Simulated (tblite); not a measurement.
**P$_{5}$ (charge −1): frequency calculation**

P$_{5}$, charge −1, computed with IPEA1-xTB, R-SCC (tblite 0.8.0).

The geometry was optimised with IPEA1-xTB.

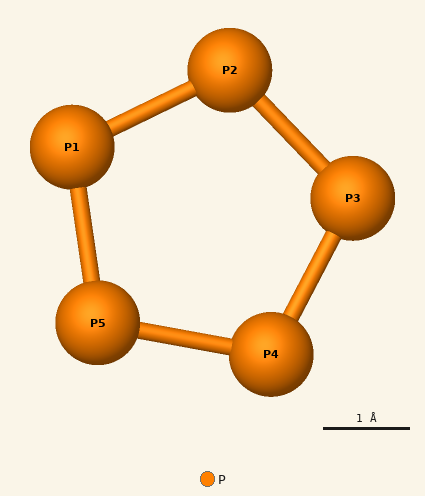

*The input geometry (ball-and-stick view, seen at a tilt; atoms are numbered from 1 in the order of the input).*

Bond lengths as drawn: P–P 2.09 Å.

### Input file (calc.py)
```python
import json
import numpy as np
from tblite.interface import Calculator
from tblite.interface import symbols_to_numbers
from ase.data import atomic_masses

symbols = list(map(str, np.loadtxt("input.xyz", skiprows=2, usecols=0, dtype=str, ndmin=1)))
numbers = np.array(symbols_to_numbers(symbols))
positions = np.loadtxt("input.xyz", skiprows=2, usecols=(1, 2, 3), ndmin=2) / 0.5291772

xtb = Calculator("IPEA1-xTB", numbers, positions, charge=-1, uhf=0)
xtb.set("verbosity", 0)
xtb.set("accuracy", 1)
wfn = xtb.singlepoint()
h = 0.02  # bohr
n = positions.size
H, D = np.zeros((n, n)), np.zeros((n, 3))
for a in range(n):
    g, d = [], []
    for sign in (1, -1):
        x = positions.ravel().copy()
        x[a] += sign * h
        xtb.update(x.reshape(-1, 3))
        y = xtb.singlepoint()
        g.append(y.get('gradient').ravel())
        d.append(y.get('dipole'))
    H[a], D[a] = (g[0] - g[1]) / (2 * h), (d[0] - d[1]) / (2 * h)
mass = np.repeat(atomic_masses[numbers], 3)
H = (H + H.T) / 2 / np.sqrt(np.outer(mass, mass))
# project out translations and rotations
com = positions - atomic_masses[numbers] @ positions / atomic_masses[numbers].sum()
T = [np.tile(v, len(numbers)) for v in np.eye(3)] + [np.cross(com, v).ravel() for v in np.eye(3)]
U, sv, _ = np.linalg.svd((np.array(T) * np.sqrt(mass)).T)
Q = U[:, (sv > 1e-3 * sv.max()).sum():]
w, V = np.linalg.eigh(Q.T @ H @ Q)
freq = np.sign(w) * np.sqrt(np.abs(w)) * 5140.487
inten = (((Q @ V).T / np.sqrt(mass)) @ D) ** 2
inten = inten.sum(axis=1) * 974.88
print(f"E = {wfn.get('energy'):.8f} Eh, max gradient {np.abs(wfn.get('gradient')).max():.2e} Eh/bohr")
print("mode   frequency/cm^-1   IR/(km/mol)")
for i, (v, s) in enumerate(zip(freq, inten), 1):
    print(f"{i:4d} {v:14.2f} {s:14.3f}")
zpe = freq[freq > 0].sum() / 2 / 219474.63
print(f"imaginary modes: {(freq < -10).sum()}, zero-point energy {zpe:.6f} Eh = {zpe * 627.5095:.4f} kcal/mol")
out = {k: np.asarray(wfn.get(k)).tolist() for k in ("energy", "gradient", "charges", "dipole", "orbital-energies", "orbital-occupations")}
out.update(symbols=symbols, positions=(positions * 0.529177210903).tolist(), frequencies=freq.tolist(), intensities=inten.tolist(), zpe=zpe)
json.dump(out, open("results.json", "w"))
```

### File input.xyz
```
5
start geometry
P      0.303290    -0.815691    -1.547052
P      1.340550    -1.139388     0.234311
P      0.525307     0.111490     1.691884
P     -1.015989     1.208297     0.811270
P     -1.153158     0.635293    -1.190414
```

Machine: 1 thread of Intel Xeon (Granite Rapids), 16 GiB of memory available, shared host.

Launch command:
```bash
python calc.py
```

### What the program printed
```
E = -12.92856310 Eh, max gradient 2.48e-05 Eh/bohr
mode   frequency/cm^-1   IR/(km/mol)
   1         194.78          0.000
   2         194.79          0.000
   3         272.14          0.000
   4         272.15          0.000
   5         527.82          0.000
   6         566.16         23.105
   7         566.20         23.131
   8         580.81          0.000
   9         580.88          0.000
imaginary modes: 0, zero-point energy 0.008556 Eh = 5.3691 kcal/mol
```

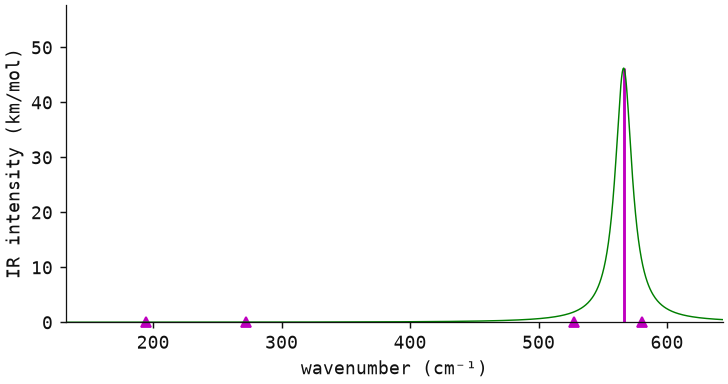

*Harmonic infrared spectrum, unscaled: sticks (degenerate modes added up, dark ones marked on the axis) with a Lorentzian envelope of 16 cm⁻¹ full width, scaled to the tallest stick.*

9 modes from 195 to 581 cm⁻¹, none imaginary. The strongest line is at 566 cm⁻¹ (46 km/mol). All modes, in cm⁻¹ (km/mol): 195 (0.0), 195 (0.0), 272 (0.0), 272 (0.0), 528 (0.0), 566 (23), 566 (23), 581 (0.0), 581 (0.0).

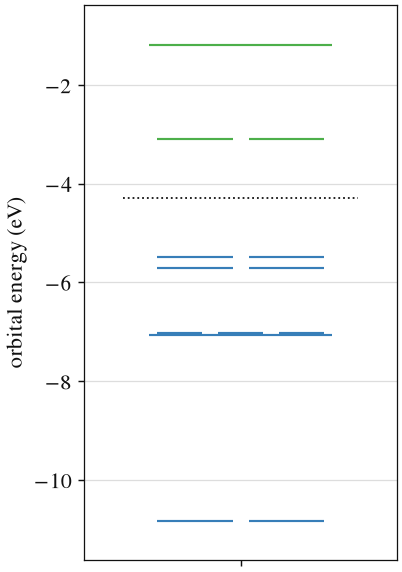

*Orbital energies near the frontier; the dotted line parts filled from empty levels, and levels within 0.02 eV of each other stand side by side.*

Highest filled −5.48 eV, lowest empty −3.10 eV, 2.38 eV apart.

### Key numbers

| quantity | value |
| --- | --- |
| outcome | converged |
| total energy | −12.928563 hartree |
| basis functions | 45 |
| largest force | 0.002 eV/Å |
| HOMO | −5.48 eV |
| LUMO | −3.10 eV |
| zero-point energy | 0.008556 hartree |
| wavenumbers, lowest and highest | 195 and 581 cm⁻¹ |
| peak memory | 0.11 GiB |

### Remarks

Settings chosen away from the usual ones: displacement. These settings are looser than, or depart from, a standard set-up, so the numbers are not reference values for this system.

Timing: the tblite run behind this (5 atoms in its input) took 0.22 s (wall time) on one thread of Intel Xeon 6975P-C (Granite Rapids). The machine was shared, so the time is rough.
